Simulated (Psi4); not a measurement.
**SiNH$_{4}$F: single-point calculation**

System: SiNH$_{4}$F, SMILES N[SiH2]F.
Method: MP2/6-31G*, RHF (Psi4 1.11).

The geometry comes from this level: PBE0-D4/def2-TZVP.

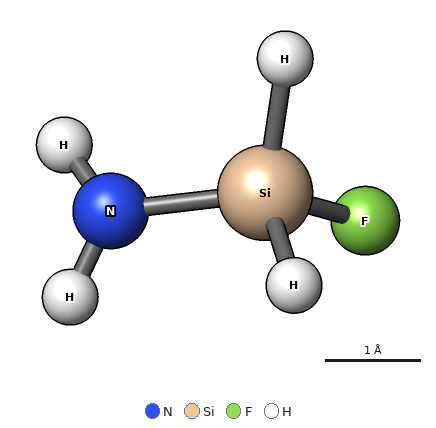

Fig. 1: The structure (ball-and-stick view, seen at a tilt).

The input (job.in):
```
memory 1600 mb

molecule {
  0 1
  N     -0.761500     0.339000    -0.625200
  Si     0.531100    -0.115700     0.373400
  F      0.515100    -1.653900     0.829800
  H     -0.786600     0.105100    -1.603600
  H     -1.682200     0.513500    -0.258400
  H      0.455900     0.676200     1.620700
  H      1.789400     0.068000    -0.382300
  symmetry c1
}

set basis 6-31G*
set reference rhf
set scf_type df
set num_frozen_docc 7
set guess sap

e_tot = energy("mp2")
```

Hardware: 1 thread of AMD EPYC (Zen 3), 64 GiB of memory available, shared host.

Run as:
```bash
psi4 -i job.in -o job.out -n 1
```

Output:
```
Psi4 1.11 release

   => Loading Basis Set <=

    Name: 6-31G*
    Role: ORBITAL
    Keyword: BASIS

         ---------------------------------------------------------
                                   SCF
                              RHF Reference
                        1 Threads,   1525 MiB Core
         ---------------------------------------------------------

  ==> Geometry <==

    Molecular point group: c1
    Full point group: C1

    Geometry (in Angstrom), charge = 0, multiplicity = 1:

       Center              X                  Y                   Z               Mass
    ------------   -----------------  -----------------  -----------------  -----------------
         N           -0.973099693461     0.777978824204    -0.884057628372    14.003074004430
         SI           0.319500306539     0.323278824204     0.114542371628    27.976926534650
         F            0.303500306539    -1.214921175796     0.570942371628    18.998403162730
         H           -0.998199693461     0.544078824204    -1.862457628372     1.007825032230
         H           -1.893799693461     0.952478824204    -0.517257628372     1.007825032230
         H            0.244300306539     1.115178824204     1.361842371628     1.007825032230
         H            1.577800306539     0.506978824204    -0.641157628372     1.007825032230

  Running in c1 symmetry.

  Rotational constants: A =      0.79383  B =      0.22768  C =      0.19541 [cm^-1]
  Rotational constants: A =  23798.33053  B =   6825.59954  C =   5858.17167 [MHz]
  Nuclear repulsion =  118.587946664010346

  Charge       = 0
  Multiplicity = 1
  Electrons    = 34
  Nalpha       = 17
  Nbeta        = 17

  ==> Algorithm <==

  SCF Algorithm Type is DF.
  DIIS enabled.
  MOM disabled.
  Fractional occupation disabled.
  Guess Type is SAP.
  Energy threshold   = 1.00e-08
  Density threshold  = 1.00e-08
  Integral threshold = 1.00e-12

  ==> Primary Basis <==

  Basis Set: 6-31G*
    Blend: 6-31G*
    Number of shells: 28
    Number of basis functions: 57
    Number of Cartesian functions: 57
    Spherical Harmonics?: false
    Max angular momentum: 2

   => Loading Basis Set <=

    Name: (6-31G* AUX)
    Role: JKFIT
    Keyword: DF_BASIS_SCF

  ==> Integral Setup <==

  DFHelper Memory: AOs need 0.011 GiB; user supplied 1.118 GiB.
  SCF_SUBTYPE=INCORE selected. In-core MEM_DF algorithm will be used.
  Using in-core AOs.

  ==> MemDFJK: Density-Fitted J/K Matrices <==

    J tasked:                   Yes
    K tasked:                   Yes
    wK tasked:                   No
    Memory [MiB]:              1144
    Algorithm:                 Core
    Schwarz Cutoff:           1E-12
    Mask sparsity (%):       0.2462
    Fitting Condition:        1E-10

   => Auxiliary Basis Set <=

  Basis Set: (6-31G* AUX)
    Blend: CC-PVDZ-JKFIT
    Number of shells: 120
    Number of basis functions: 392
    Number of Cartesian functions: 392
    Spherical Harmonics?: false
    Max angular momentum: 3

  Minimum eigenvalue in the overlap matrix is 6.9376380320E-03.
  Reciprocal condition number of the overlap matrix is 1.1662348978E-03.
    Using symmetric orthogonalization.

  ==> Pre-Iterations <==

  ==> SAP guess <==

   => Molecular Quadrature <=

    Radial Scheme          =       TREUTLER
    Pruning Scheme         =           NONE
    Nuclear Scheme         =       TREUTLER

    Blocking Scheme        =         OCTREE
    BS radius alpha        =              1
    Pruning alpha          =              1
    Radial Points          =             75
    Spherical Points       =            302
    Total Points           =         152291
    Total Blocks           =           1200
    Max Points             =            256
    Max Functions          =             57
    Weights Tolerance      =       1.00E-15

   -------------------------------------------------------
    Irrep   Nso     Nmo     Nalpha   Nbeta   Ndocc  Nsocc
   -------------------------------------------------------
     A         57      57      17      17      17       0
   -------------------------------------------------------
    Total      57      57      17      17      17       0
   -------------------------------------------------------

  ==> Iterations <==

                           Total Energy        Delta E     RMS |[F,P]|

   @DF-RHF iter   1:  -444.33601230435755   -4.44336e+02   2.40005e-02 DIIS/ADIIS
   @DF-RHF iter   2:  -444.93812585014587   -6.02114e-01   1.36700e-02 DIIS/ADIIS
   @DF-RHF iter   3:  -445.21171293474316   -2.73587e-01   2.24284e-03 DIIS/ADIIS
   @DF-RHF iter   4:  -445.21908363787810   -7.37070e-03   3.24125e-04 DIIS/ADIIS
   @DF-RHF iter   5:  -445.21933206372660   -2.48426e-04   1.14176e-04 DIIS/ADIIS
   @DF-RHF iter   6:  -445.21936304737125   -3.09836e-05   3.97675e-05 DIIS
   @DF-RHF iter   7:  -445.21936744546446   -4.39809e-06   9.02774e-06 DIIS
   @DF-RHF iter   8:  -445.21936784441431   -3.98950e-07   1.43576e-06 DIIS
   @DF-RHF iter   9:  -445.21936785346935   -9.05504e-09   2.10261e-07 DIIS
   @DF-RHF iter  10:  -445.21936785363914   -1.69791e-10   4.24598e-08 DIIS
   @DF-RHF iter  11:  -445.21936785364755   -8.41283e-12   9.85448e-09 DIIS
  Energy and wave function converged.

  ==> Post-Iterations <==

    Orbital Energies [Eh]
    ---------------------

    Doubly Occupied:

       1A    -68.810604     2A    -26.269725     3A    -15.553330
       4A     -6.160521     5A     -4.268025     6A     -4.267212
       7A     -4.266874     8A     -1.561940     9A     -1.148700
      10A     -0.755788    11A     -0.677206    12A     -0.649308
      13A     -0.641892    14A     -0.640584    15A     -0.531477
      16A     -0.474634    17A     -0.427772

    Virtual:

      18A      0.168956    19A      0.182866    20A      0.242235
      21A      0.257040    22A      0.278038    23A      0.321702
      24A      0.334953    25A      0.415428    26A      0.505927
      27A      0.550973    28A      0.762319    29A      0.830300
      30A      0.866597    31A      0.903720    32A      0.994150
      33A      1.046949    34A      1.188805    35A      1.198136
      36A      1.241464    37A      1.270672    38A      1.324325
      39A      1.408030    40A      1.427986    41A      1.595251
      42A      1.644331    43A      1.657632    44A      1.909101
      45A      1.986598    46A      2.085607    47A      2.157337
      48A      2.165868    49A      2.329824    50A      2.403378
      51A      2.499659    52A      2.692876    53A      2.746332
      54A      3.213593    55A      3.267588    56A      4.116373
      57A      4.533610

    Final Occupation by Irrep:
              A
    DOCC [    17 ]
    NA   [    17 ]
    NB   [    17 ]

  @DF-RHF Final Energy:  -445.21936785364755

   => Energetics <=

    Nuclear Repulsion Energy =            118.5879466640103459
    One-Electron Energy =                -853.4034463401887933
    Two-Electron Energy =                 289.5961318225308787
    Total Energy =                       -445.2193678536475545

Computation Completed

Properties will be evaluated at   0.000000,   0.000000,   0.000000 [a0]

Properties computed using the SCF density matrix

 Multipole Moments:

 ------------------------------------------------------------------------------------
     Multipole            Electronic (a.u.)      Nuclear  (a.u.)        Total (a.u.)
 ------------------------------------------------------------------------------------

 L = 1.  Multiply by 2.5417464519 to convert [e a0] to [Debye]
 Dipole X            :          0.7899703           -1.2795139           -0.4895436
 Dipole Y            :         -3.6321374            4.0745897            0.4424523
 Dipole Z            :          1.6284274           -2.0888265           -0.4603991
 Magnitude           :                                                    0.8046019

 ------------------------------------------------------------------------------------

	total time  =          1 seconds =       0.02 minutes

  //>>>>>>>>>>>>>>>>>>>>>>>>>>>>>>>>>>>//
  //               DFMP2               //
  //<<<<<<<<<<<<<<<<<<<<<<<<<<<<<<<<<<<//

   => Loading Basis Set <=

    Name: (6-31G* AUX)
    Role: RIFIT
    Keyword: DF_BASIS_MP2

	 --------------------------------------------------------
	                          DF-MP2
	      2nd-Order Density-Fitted Moller-Plesset Theory
	              RMP2 Wavefunction,   1 Threads

	 --------------------------------------------------------

   => Auxiliary Basis Set <=

  Basis Set: (6-31G* AUX)
    Blend: CC-PVDZ-RI
    Number of shells: 84
    Number of basis functions: 244
    Number of Cartesian functions: 282
    Spherical Harmonics?: true
    Max angular momentum: 3

	 --------------------------------------------------------
	                 NBF =    57, NAUX =   244
	 --------------------------------------------------------
	   CLASS    FOCC     OCC    AOCC    AVIR     VIR    FVIR
	   PAIRS       7      17      10      40      40       0
	 --------------------------------------------------------

	-----------------------------------------------------------
	 ==================> DF-MP2 Energies <====================
	-----------------------------------------------------------
	 Reference Energy          =    -445.2193678536475545 [Eh]
	 Singles Energy            =      -0.0000000000000000 [Eh]
	 Same-Spin Energy          =      -0.1063397909294303 [Eh]
	 Opposite-Spin Energy      =      -0.3107105705583904 [Eh]
	 Correlation Energy        =      -0.4170503614878207 [Eh]
	 Total Energy              =    -445.6364182151353930 [Eh]
	-----------------------------------------------------------
	 ================> DF-SCS-MP2 Energies <==================
	-----------------------------------------------------------
	 SCS Same-Spin Scale       =       0.3333333333333333 [-]
	 SCS Opposite-Spin Scale   =       1.2000000000000000 [-]
	 SCS Same-Spin Energy      =      -0.0354465969764768 [Eh]
	 SCS Opposite-Spin Energy  =      -0.3728526846700684 [Eh]
	 SCS Correlation Energy    =      -0.4082992816465452 [Eh]
	 SCS Total Energy          =    -445.6276671352940753 [Eh]
	-----------------------------------------------------------

	total time  =          0 seconds =       0.00 minutes

    Psi4 run time: 0:00:01.37
```

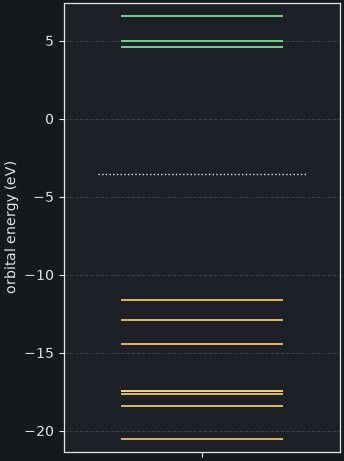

Fig. 2: Orbital energies near the frontier (SCF reference); the dotted line parts filled from empty levels, and levels within 0.02 eV of each other stand side by side. Highest filled −11.64 eV, lowest empty 4.60 eV, 16.24 eV apart.

Key numbers:

```json
{"quantity": "outcome", "value": "converged"}
{"quantity": "total energy", "value": "−445.636418 hartree"}
{"quantity": "SCF energy", "value": "−445.219368 hartree"}
{"quantity": "MP2 energy", "value": "−445.636418 hartree"}
{"quantity": "correlation energy", "value": "−0.417050 hartree"}
{"quantity": "basis functions", "value": "57"}
{"quantity": "HOMO of the SCF reference", "value": "−11.64 eV"}
{"quantity": "LUMO of the SCF reference", "value": "4.60 eV"}
{"quantity": "wall time", "value": "2.7 s"}
{"quantity": "peak memory", "value": "0.2 GiB"}
```
